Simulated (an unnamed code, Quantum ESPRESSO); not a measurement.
## Ag (Fm-3m): electron–phonon coupling with Quantum ESPRESSO

What λ does ph.x give for Ag (Fm-3m), and how does it hang on the broadening?

Calculated with the unnamed code and Quantum ESPRESSO 7.5; DFT PBE, scalar-relativistic, plane waves, PAW, in the first sound run; inputs show where later runs differ.

### Step 1. The starting structure

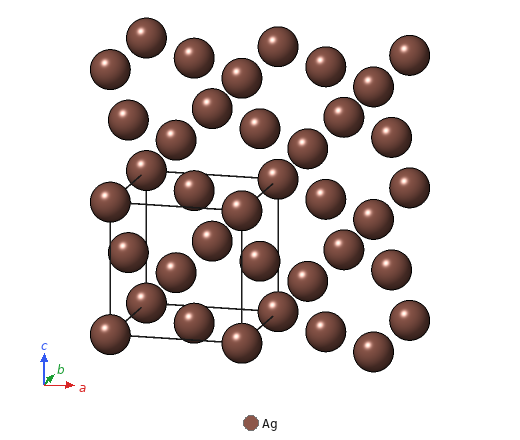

The starting structure, seen slightly off an axis (silver brown). 2×1×2 cells are drawn. This picture shows the conventional cell, with its axes. Some periodic images of atoms are drawn too.

### Step 2. Relaxation

The structure is brought to rest under this functional.

Contents of input.yaml:

```yaml
crystal:
  lattice:
    - [0.0, 2.04275, 2.04275]
    - [2.04275, 0.0, 2.04275]
    - [2.04275, 2.04275, 0.0]
  atoms:
    - { symbol: Ag, position: [0.0, 0.0, 0.0] }
kpoints:
  mp_grid: { grid: [12, 12, 12] }
hamiltonian:
  xc: pbe
scf:
  occupations: { method: gaussian, width: 0.1 }
output:
  forces: true
  stress: true
  eigenvalues: true
relax:
  adjacent_minimum: "off"
  f_tol: 0.005
  max_steps: 80
  cell: { stress_tol: 0.05 }
```

Command:

```sh
$ dft run input.yaml --threads 4 --pin off --max-ram 8192MiB --backend cpu --events-out ev --progress --plain --runs-dir out
```

Numbers of over 12 decimals in the logs are rounded to 6 here.

The log of the run:

```text
[the first part of the log is left out]
  E_local      = -2267.586467  (includes V_loc(G=0)·N_el)
  E_nonlocal   = 80.072058
  E_hartree    = 1027.710335
  E_xc         = -184.710996
  E_vxc        = -234.679611  (∫ρ·V_xc dr)
  E_paw        = -3902.050920  (= ΣΔE_a)
  E_vpaw       = -411.581366  (= ΣTr[D̂ρ^β])
  E_aug_tail   = 0.000328  (compensation charges beyond the density's cutoff)
  E_ewald      = -2870.977887
  E_smearing   = -0.001678  (= −TS)
  E_closure    = 0.000000  (closes the sum)
  Σ components = -7590.549993   (vs F -7590.549993, Δ=0.00e0)
--- Forces (eV/Å), atoms counted from 1 ---
  atom   1  Ag    -0.00000000     0.00000000     0.00000000
  max |Σ_I F_I| component: 6.98e-32 eV/Å
--- Stress (GPa, compression-positive) ---
        0.001129       0.000000       0.000000
        0.000000       0.001129       0.000000
        0.000000       0.000000       0.001129
  P = ⅓ Tr σ = 0.0011 GPa (0.011 kbar)
--- Band table (eV; the first three rows and the last of 72) ---
  k-point 0: bands = ["-75.5220", "-38.9284", "-38.9284", "-38.9284", "8.8750", "11.6997", "11.6997", "11.6997", "12.6548", "12.6548", "32.1020", "35.4121", "35.4121", "35.4121"]
  k-point 1: bands = ["-75.5211", "-38.9375", "-38.9298", "-38.9298", "9.0828", "11.6567", "11.7539", "11.7539", "12.6358", "12.6358", "32.0534", "33.8794", "35.4712", "35.4712"]
  k-point 2: bands = ["-75.5186", "-38.9625", "-38.9336", "-38.9336", "9.6432", "11.6098", "11.8627", "11.8627", "12.6315", "12.6315", "30.2013", "32.9278", "35.5388", "35.5388"]
  k-point 71: bands = ["-75.5039", "-39.0193", "-39.0193", "-38.9815", "10.8905", "11.4546", "11.4546", "12.6673", "13.5834", "22.0929", "22.0929", "22.9760", "24.2441", "38.3765"]
--- Relaxed structure (4 steps of the walk, 4 accepted, 1 SCFs on fresh bases) ---
  F+E_penalty+E_count = -7590.54999318 eV   max|allowed force component| = 0.000e0 eV/Å   (the final SCF, on the basis selected at the relaxed cell)
  cell:  # Å, volume = 17.8779 Å³
    - [0, 2.075370, 2.075370]
    - [2.075370, 0, 2.075370]
    - [2.075370, 2.075370, 0]
  atoms:
    - { symbol: Ag, position: [0.0, 0.0, 0.0] }
```

It took 1.5 s on 4 threads of Intel Xeon Platinum 8488C (Sapphire Rapids), shared host; peak memory 0.35 GiB.

The steps of the relaxation:

| step | energy less that of the first step (eV) | largest force component (eV/Å) | pressure (GPa) | volume (Å³) |
| --- | --- | --- | --- | --- |
| 1 | 0.0000 | 0.0000 | 4.87 | 17.05 |
| 2 | -0.0066 | 0.0000 | -2.62 | 18.46 |
| 3 | -0.0116 | 0.0000 | -0.29 | 17.94 |
| 4 | -0.0117 | 0.0000 | 0.02 | 17.88 |
| 5 | -0.0120 | 0.0000 | 0.00 | 17.88 |

The log counts 1 steps on a newly chosen plane-wave basis, not all of them marked here; energy and pressure can jump at such steps.

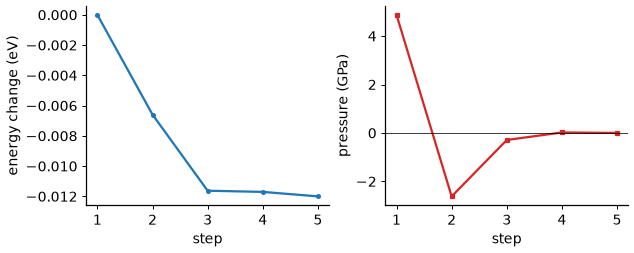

Energy and pressure along the relaxation.

| conventional cell, symmetrised | before | after | change |
| --- | --- | --- | --- |
| a (Å) | 4.085 | 4.151 | +1.6 % |
| b (Å) | 4.085 | 4.151 | +1.6 % |
| c (Å) | 4.085 | 4.151 | +1.6 % |
| volume (Å³/atom) | 17.05 | 17.88 | +4.9 % |

The relaxed structure:

```
Ag
1.0
     0.00000    2.07537    2.07537
     2.07537    0.00000    2.07537
     2.07537    2.07537    0.00000
Ag
1
Direct
  0.00000 0.00000 0.00000
```

Numbers from this step:

```
pressure          : 0.001129 GPa
volume per atom   : 17.88 Å³
metallic on mesh  : yes
gap on the k-mesh : 0 eV
```

The largest force is now zero by symmetry and the largest stress component 0.0011 GPa.

### Step 3. Ground state with pw.x

ph.x needs a tightly converged ground state on the same k mesh; the cell is that of the step before.

This step: DFT PBE, scalar-relativistic, plane waves, GBRV ultrasoft pseudopotentials (Quantum ESPRESSO 7.5).

Contents of pw.in:

```
&control
   calculation = 'scf'
   prefix = 'x'
   outdir = './tmp'
   pseudo_dir = './pseudo'
   tprnfor = .true.
   tstress = .true.
/
&system
   ibrav = 0
   nat = 1
   ntyp = 1
   ecutwfc = 45.0
   ecutrho = 360.0
   occupations = 'smearing'
   smearing = 'fd'
   degauss = 0.00734986
   nbnd = 17
/
&electrons
   conv_thr = 1.0d-11
   mixing_beta = 0.5
/
ATOMIC_SPECIES
 Ag    107.8682  Ag.upf
CELL_PARAMETERS angstrom
     0.000000000    2.075369540    2.075369540
     2.075369540    0.000000000    2.075369540
     2.075369540    2.075369540    0.000000000
ATOMIC_POSITIONS crystal
 Ag     0.000000000   0.000000000   0.000000000
K_POINTS automatic
 12 12 12 0 0 0
```

Command:

```sh
$ OMP_NUM_THREADS=1 mpirun -n 4 pw.x -nk 4 -in pw.in > pw.x.log
```

The log of the run:

```text
Program PWSCF v.7.5

     This program is part of the open-source Quantum ESPRESSO suite
     for quantum simulation of materials; please cite
         "P. Giannozzi et al., J. Phys.:Condens. Matter 21 395502 (2009);
         "P. Giannozzi et al., J. Phys.:Condens. Matter 29 465901 (2017);
         "P. Giannozzi et al., J. Chem. Phys. 152 154105 (2020);
     in publications or presentations arising from this work. More details at

     Message from routine setup:
     using ibrav=0 with symmetry is DISCOURAGED, use correct ibrav instead

     G-vector sticks info
     --------------------
     sticks:   dense  smooth     PW     G-vecs:    dense   smooth      PW
     Sum         757     379    121                13851     4957     941

     Using Slab Decomposition

     bravais-lattice index     =            0
     lattice parameter (alat)  =       5.5464  a.u.
     unit-cell volume          =     120.6460 (a.u.)^3
     number of atoms/cell      =            1
     number of atomic types    =            1
     number of electrons       =        19.00
     number of Kohn-Sham states=           17
     kinetic-energy cutoff     =      45.0000  Ry
     charge density cutoff     =     360.0000  Ry
     scf convergence threshold =      1.0E-11
     mixing beta               =       0.5000
     number of iterations used =            8  plain     mixing
     Exchange-correlation=  SLA  PW   PBX  PBC
                           (   1   4   3   4   0   0   0)

     celldm(1)=   5.546376  celldm(2)=   0.000000  celldm(3)=   0.000000
     celldm(4)=   0.000000  celldm(5)=   0.000000  celldm(6)=   0.000000

     crystal axes: (cart. coord. in units of alat)
               a(1) = (   0.000000   0.707107   0.707107 )
               a(2) = (   0.707107   0.000000   0.707107 )
               a(3) = (   0.707107   0.707107   0.000000 )

     reciprocal axes: (cart. coord. in units 2 pi/alat)
               b(1) = ( -0.707107  0.707107  0.707107 )
               b(2) = (  0.707107 -0.707107  0.707107 )
               b(3) = (  0.707107  0.707107 -0.707107 )

     PseudoPot. # 1 for Ag read from file:
     ./pseudo/Ag.upf
     Pseudo is Ultrasoft + core correction, Zval = 19.0
     Using radial grid of  887 points,  6 beta functions with:
                l(1) =   0
                l(2) =   0
                l(3) =   1
                l(4) =   1
                l(5) =   2
                l(6) =   2
     Q(r) pseudized with  6 coefficients,  rinner =    1.300   1.300   1.300
                                                       1.300   1.300

     atomic species   valence    mass     pseudopotential
     Ag               19.00   107.86820     Ag( 1.00)

     48 Sym. Ops., with inversion, found

   Cartesian axes

     site n.     atom                  positions (alat units)
         1        Ag     tau(   1) = (   0.0000000   0.0000000   0.0000000  )

     number of k points=    72  Fermi-Dirac smearing, width (Ry)=  0.0073
                       cart. coord. in units 2pi/alat
        k(    1) = (   0.0000000   0.0000000   0.0000000), wk =   0.0011574
        k(    2) = (   0.0589256   0.0589256  -0.0589256), wk =   0.0092593
        k(    3) = (   0.1178511   0.1178511  -0.1178511), wk =   0.0092593
        k(    4) = (   0.1767767   0.1767767  -0.1767767), wk =   0.0092593
        k(    5) = (   0.2357023   0.2357023  -0.2357023), wk =   0.0092593
        k(    6) = (   0.2946278   0.2946278  -0.2946278), wk =   0.0092593
        k(    7) = (  -0.3535534  -0.3535534   0.3535534), wk =   0.0046296
        k(    8) = (   0.1178511   0.0000000  -0.0000000), wk =   0.0069444
        k(    9) = (   0.1767767   0.0589256  -0.0589256), wk =   0.0277778
        k(   10) = (   0.2357023   0.1178511  -0.1178511), wk =   0.0277778
        k(   11) = (   0.2946278   0.1767767  -0.1767767), wk =   0.0277778
        k(   12) = (   0.3535534   0.2357023  -0.2357023), wk =   0.0277778
        k(   13) = (  -0.2946278  -0.4124790   0.4124790), wk =   0.0277778
        k(   14) = (  -0.2357023  -0.3535534   0.3535534), wk =   0.0277778
        k(   15) = (  -0.1767767  -0.2946278   0.2946278), wk =   0.0277778
        k(   16) = (  -0.1178511  -0.2357023   0.2357023), wk =   0.0277778
[...]
k(   65) = (  -0.2357023  -0.4714045   0.7071068), wk =   0.0277778
        k(   66) = (  -0.1767767  -0.4124790   0.6481812), wk =   0.0555556
        k(   67) = (  -0.1178511  -0.3535534   0.5892557), wk =   0.0277778
        k(   68) = (  -0.1178511  -0.4714045   0.7071068), wk =   0.0277778
        k(   69) = (  -0.0589256  -0.4124790   0.6481812), wk =   0.0555556
        k(   70) = (   0.0000000  -0.3535534   0.5892557), wk =   0.0277778
        k(   71) = (  -0.7071068   0.2357023   0.0000000), wk =   0.0138889
        k(   72) = (  -0.7071068   0.3535534   0.0000000), wk =   0.0069444

     Dense  grid:    13851 G-vectors     FFT dimensions: (  36,  36,  36)

     Smooth grid:     4957 G-vectors     FFT dimensions: (  24,  24,  24)

     Initial potential from superposition of free atoms

     starting charge      18.5000, renormalised to      19.0000
     Starting wfcs are   13 randomized atomic wfcs +    4 random wfcs

     Self-consistent Calculation

     iteration #  1     ecut=    45.00 Ry     beta= 0.50
     Davidson diagonalization with overlap
     ethr =  1.00E-02,  avg # of iterations =  5.2

     total energy              =    -295.19883886 Ry
     estimated scf accuracy    <       1.19202319 Ry

     iteration #  2     ecut=    45.00 Ry     beta= 0.50
     Davidson diagonalization with overlap
     ethr =  6.27E-03,  avg # of iterations =  2.0

     total energy              =    -295.57880979 Ry
     estimated scf accuracy    <       0.25532411 Ry

     iteration #  3     ecut=    45.00 Ry     beta= 0.50
     Davidson diagonalization with overlap
     ethr =  1.34E-03,  avg # of iterations =  2.0

     total energy              =    -295.62322556 Ry
     estimated scf accuracy    <       0.00131979 Ry

     iteration #  4     ecut=    45.00 Ry     beta= 0.50
     Davidson diagonalization with overlap
     ethr =  6.95E-06,  avg # of iterations =  3.2

     total energy              =    -295.62364516 Ry
     estimated scf accuracy    <       0.00023946 Ry

     iteration #  5     ecut=    45.00 Ry     beta= 0.50
     Davidson diagonalization with overlap
     ethr =  1.26E-06,  avg # of iterations =  2.0

     total energy              =    -295.62369083 Ry
     estimated scf accuracy    <       0.00000181 Ry

[...]
-75.5467 -38.9833 -38.9547 -38.9547   9.6509  11.6191  11.8718  11.8718
    12.6409  12.6409  30.3174  33.3126  35.7330  35.7330  38.9072  40.2502
    40.2502

          k = 0.1768 0.1768-0.1768 (   607 PWs)   bands (ev):

   -75.5433 -39.0175 -38.9597 -38.9597  10.2197  11.8953  11.8953  11.9543
    12.7820  12.7820  27.1372  32.9985  35.4206  35.4206  38.9351  39.3055
    39.3055

          k = 0.2357 0.2357-0.2357 (   613 PWs)   bands (ev):

   -75.5399 -39.0513 -38.9650 -38.9650  10.3358  11.8130  11.8130  13.0552
    13.0552  13.1552  24.0038  32.3973  34.7702  34.7702  38.6972  38.6972
    39.9041

          k = 0.2946 0.2946-0.2946 (   604 PWs)   bands (ev):

   -75.5374 -39.0756 -38.9687 -38.9687  10.2658  11.7247  11.7247  13.3023
    13.3023  14.8674  21.2115  31.8934  34.1225  34.1225  38.4643  38.4643
    40.9849

          k =-0.3536-0.3536 0.3536 (   610 PWs)   bands (ev):

   -75.5365 -39.0848 -38.9701 -38.9701  10.2273  11.6895  11.6895  13.3997
    13.3997  16.0444  19.6800  31.7073  33.8617  33.8617  38.4104  38.4104
    41.4430

          k = 0.1179 0.0000-0.0000 (   613 PWs)   bands (ev):

   -75.5489 -38.9584 -38.9530 -38.9530   9.1602  11.6052  11.8064  11.8064
    12.5634  12.7089  32.5676  34.7676  34.8945  34.8945  40.9520  40.9521
    41.2636

          k = 0.1768 0.0589-0.0589 (   604 PWs)   bands (ev):

[...]
41.2712

          k = 0.2357 0.1179-0.1179 (   605 PWs)   bands (ev):

[...]
40.7341

          k = 0.2946 0.1768-0.1768 (   608 PWs)   bands (ev):

[...]
40.5730

          k = 0.3536 0.2357-0.2357 (   608 PWs)   bands (ev):

[...]
41.5513

          k =-0.2946-0.4125 0.4125 (   612 PWs)   bands (ev):

[...]
42.3995

          k =-0.2357-0.3536 0.3536 (   611 PWs)   bands (ev):

[...]
42.4703

          k =-0.1768-0.2946 0.2946 (   610 PWs)   bands (ev):

[...]
42.1906

          k =-0.1179-0.2357 0.2357 (   611 PWs)   bands (ev):

[...]
42.1755

          k =-0.0589-0.1768 0.1768 (   606 PWs)   bands (ev):

[...]
k =-0.0000-0.1179 0.1179 (   606 PWs)   bands (ev):

[...]
k = 0.2357 0.0000-0.0000 (   597 PWs)   bands (ev):

[...]
k = 0.2946 0.0589-0.0589 (   609 PWs)   bands (ev):

[...]
k = 0.3536 0.1179-0.1179 (   608 PWs)   bands (ev):

[...]
k = 0.4125 0.1768-0.1768 (   615 PWs)   bands (ev):

[...]
k =-0.2357-0.4714 0.4714 (   614 PWs)   bands (ev):

[...]
k =-0.1768-0.4125 0.4125 (   612 PWs)   bands (ev):

[...]
k =-0.1179-0.3536 0.3536 (   614 PWs)   bands (ev):

[...]
k =-0.0589-0.2946 0.2946 (   611 PWs)   bands (ev):

[...]
k = 0.0000-0.2357 0.2357 (   616 PWs)   bands (ev):

[...]
k = 0.3536 0.0000 0.0000 (   592 PWs)   bands (ev):

[...]
k = 0.4125 0.0589-0.0589 (   613 PWs)   bands (ev):

[...]
k = 0.4714 0.1179-0.1179 (   611 PWs)   bands (ev):

[...]
k =-0.1768-0.5303 0.5303 (   616 PWs)   bands (ev):

[...]
k =-0.1179-0.4714 0.4714 (   615 PWs)   bands (ev):

[...]
k =-0.0589-0.4125 0.4125 (   616 PWs)   bands (ev):

[...]
k = 0.0000-0.3536 0.3536 (   616 PWs)   bands (ev):

[...]
k = 0.4714 0.0000-0.0000 (   624 PWs)   bands (ev):

[...]
k = 0.5303 0.0589-0.0589 (   617 PWs)   bands (ev):

[...]
k =-0.1179-0.5893 0.5893 (   623 PWs)   bands (ev):

[...]
k =-0.0589-0.5303 0.5303 (   620 PWs)   bands (ev):

[...]
k = 0.5893 0.0000-0.0000 (   620 PWs)   bands (ev):

[...]
k = 0.0000-0.5893 0.5893 (   620 PWs)   bands (ev):

[...]
k =-0.7071 0.0000 0.0000 (   636 PWs)   bands (ev):

[...]
k = 0.2357 0.1179 0.0000 (   599 PWs)   bands (ev):

[...]
k = 0.2946 0.1768-0.0589 (   608 PWs)   bands (ev):

[...]
k = 0.3536 0.2357-0.1179 (   615 PWs)   bands (ev):

[...]
k = 0.3536 0.1179 0.0000 (   609 PWs)   bands (ev):

[...]
k = 0.4125 0.1768-0.0589 (   615 PWs)   bands (ev):

[...]
k = 0.0000-0.2357 0.3536 (   616 PWs)   bands (ev):

[...]
k = 0.4714 0.1179-0.0000 (   614 PWs)   bands (ev):

[...]
k = 0.0000-0.3536 0.4714 (   622 PWs)   bands (ev):

[...]
k =-0.1179-0.5893 0.7071 (   619 PWs)   bands (ev):

[...]
k =-0.0589-0.5303 0.6482 (   622 PWs)   bands (ev):

[...]
k =-0.0000-0.4714 0.5893 (   616 PWs)   bands (ev):

[...]
k =-0.7071 0.1179-0.0000 (   620 PWs)   bands (ev):

[...]
k =-0.2357-0.4714 0.7071 (   624 PWs)   bands (ev):

[...]
44.7003

          k =-0.1768-0.4125 0.6482 (   622 PWs)   bands (ev):

[...]
45.4023

          k =-0.1179-0.3536 0.5893 (   620 PWs)   bands (ev):

[...]
44.6185

          k =-0.1179-0.4714 0.7071 (   615 PWs)   bands (ev):

[...]
47.4469

          k =-0.0589-0.4125 0.6482 (   619 PWs)   bands (ev):

   -75.5322 -39.0506 -39.0303 -38.9982  10.8742  11.1515  11.8210  12.7339
    13.5077  20.4472  22.0885  24.1143  25.4947  36.5919  39.4273  40.9421
    45.1657

          k = 0.0000-0.3536 0.5893 (   625 PWs)   bands (ev):

   -75.5325 -39.0449 -39.0360 -38.9946  11.0013  11.4291  11.4745  12.6680
    13.4144  19.8822  22.5414  23.7019  26.3899  36.8611  38.9431  42.1970
    44.3124

          k =-0.7071 0.2357 0.0000 (   618 PWs)   bands (ev):

   -75.5319 -39.0594 -39.0211 -39.0023  10.6783  10.8376  12.2842  12.8977
    13.5923  20.2009  22.8820  24.1263  24.8130  36.0449  37.5623  41.9412
    46.7283

          k =-0.7071 0.3536 0.0000 (   616 PWs)   bands (ev):

   -75.5319 -39.0402 -39.0402 -39.0024  10.8997  11.4639  11.4639  12.6776
    13.5926  22.1122  22.1122  23.0132  24.2646  38.7992  38.7992  40.1355
    43.8680

     the Fermi energy is    16.2691 ev

!    total energy              =    -295.62369076 Ry
     estimated scf accuracy    <          5.3E-13 Ry
     smearing contrib. (-TS)   =      -0.00078414 Ry
     internal energy E=F+TS    =    -295.62290662 Ry

     The total energy is F=E-TS. E is the sum of the following terms:
     one-electron contribution =    -129.50131330 Ry
     hartree contribution      =      73.86660041 Ry
     xc contribution           =     -28.97521109 Ry
     ewald contribution        =    -211.01298264 Ry

     convergence has been achieved in   9 iterations

     Forces acting on atoms (cartesian axes, Ry/au):

     atom    1 type  1   force =     0.00000000    0.00000000    0.00000000

     Total force =     0.000000     Total SCF correction =     0.000000

     Computing stress (Cartesian axis) and pressure

          total   stress  (Ry/bohr**3)                   (kbar)     P=      -10.41
  -0.00007078  -0.00000000   0.00000000          -10.41       -0.00        0.00
   0.00000000  -0.00007078   0.00000000            0.00      -10.41        0.00
   0.00000000   0.00000000  -0.00007078            0.00        0.00      -10.41

     Writing all to output data dir ./tmp/x.save/ :
     XML data file, charge density, pseudopotentials, collected wavefunctions

   JOB DONE.
```

Hardware: 4 MPI ranks.

This step gave:

```
pressure : -1.041 GPa
```

With these potentials, mesh and smearing the cell is at -1.0 GPa.

(Part 1 of 4 ends here.)

[Logs are printed without paths, hosts, clocks, repeated set-up lines and the standing remarks that a program may print on its own settings, such as how far it seeks lower states.]

[Hosts, paths, dates, database ids (printed as entryN), source tags and the programs' standing remarks are cut or masked in the printed files.]
